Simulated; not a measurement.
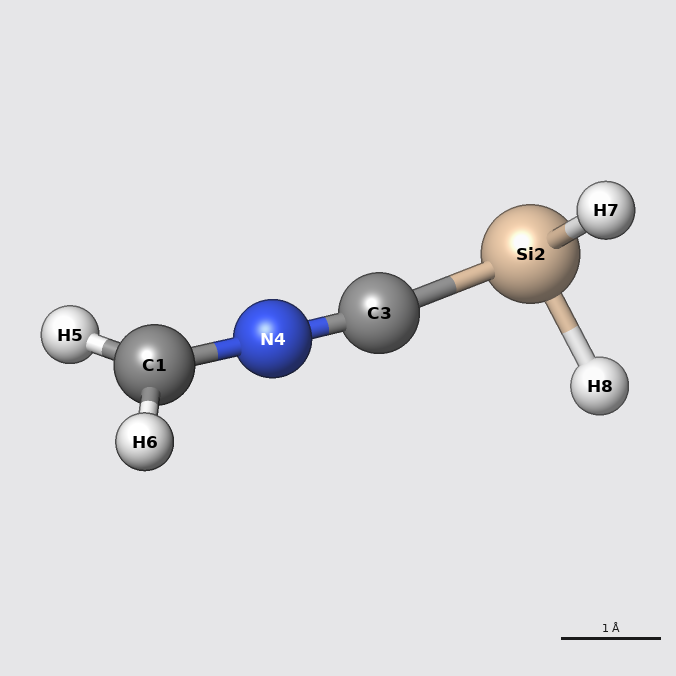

Numbered structure. State: charge −1, singlet. The computed structure is the end point of a PBE0-D4/def2-TZVPD optimisation. No frequency run is at hand to confirm it as a minimum.

**How are the neighbours of atom 2 arranged?**

Si2 has 3 neighbours (C3 at 1.85, H7 at 1.53, H8 at 1.53 Å); the arrangement is trigonal pyramidal.

**What is the geometry at N4?**

N4 has 2 neighbours (C1 at 1.32, C3 at 1.18 Å); the arrangement is linear.

Timing: a run of the PBE0-D4/def2-TZVPD calculation behind this (8 atoms in its input) needed 61 s (wall time) on 2 threads of Arm Neoverse V2. The host was shared, and the program was a development build.
